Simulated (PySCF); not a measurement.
The calculation's input:

```
{"job": {"xc": "PBE0", "basis": "pcSseg-1", "solvent": "chloroform", "kind": "nmr", "pop": true}, "charge": 0, "multiplicity": 1}
O      2.174961    -1.468223    -0.257913
C      1.643997    -0.397635    -0.424588
O      2.262465     0.639027    -1.006618
C      0.275205    -0.089700    -0.020468
C     -0.650985    -0.897195     0.599388
C     -1.805814    -0.109725     0.760491
C     -1.499406     1.112142     0.229639
O     -0.254005     1.133166    -0.240655
H      3.164627     0.385382    -1.256017
H     -0.500332    -1.915863     0.890377
H     -2.733429    -0.404085     1.206250
H     -2.076085     2.012022     0.136955
```

Launched as:

```sh
OMP_NUM_THREADS=1 python ens_run.py task.json out
```

Geometry: GFN2-xTB.

Theory: PBE0/pcSseg-1, SCF density, in a chloroform solvent model, non-relativistic in PySCF.

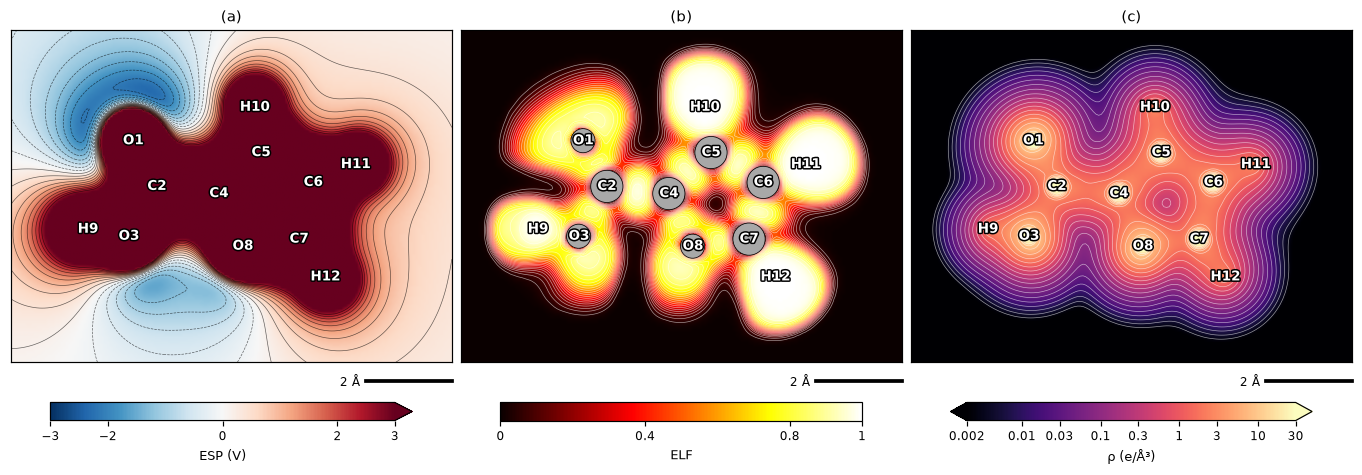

C5H4O3. (a) electrostatic potential; (b) electron localisation function; (c) total electron density on the molecular plane. Grey discs cover the atomic cores in the ELF map.

### Read the bonding off the picture.

Atoms in the plane: O, C and H.
C–O (1.21 Å): ρ at the midpoint is about 3.3 e/Å³; the ELF peaks at about 0.85 between the atoms: a short, multiple covalent bond.
C–C (1.37 Å): ρ is about 2.2 e/Å³ halfway; the ELF peaks at about 0.95 between the atoms; localised, covalent bonding.
O–H (0.97 Å): ρ is about 3.7 e/Å³ halfway; the ELF climbs to about 1 towards the hydrogen, as it does in any bond to H; a covalent bond by its length.
C–O (1.33 Å): ρ is about 2.5 e/Å³ halfway; the ELF peaks at about 0.90 between the atoms; a polar covalent bond.
C–C (1.41 Å): the density is about 2 e/Å³ at the midpoint; the ELF peaks at about 0.95 between the atoms, as expected for a covalent bond.
The ELF also peaks beside O8, O3 and O1, away from the bonds: lone-pair regions.
Outside the dense part of the molecule the potential is most negative (−2.3 V) near O1.

Run time: the PBE0/pcSseg-1 NMR shielding run behind this (12 atoms in its input) took 38 s of wall time on one thread of Arm Neoverse N1, with a peak memory of 0.8 GiB. The host was shared with other jobs.
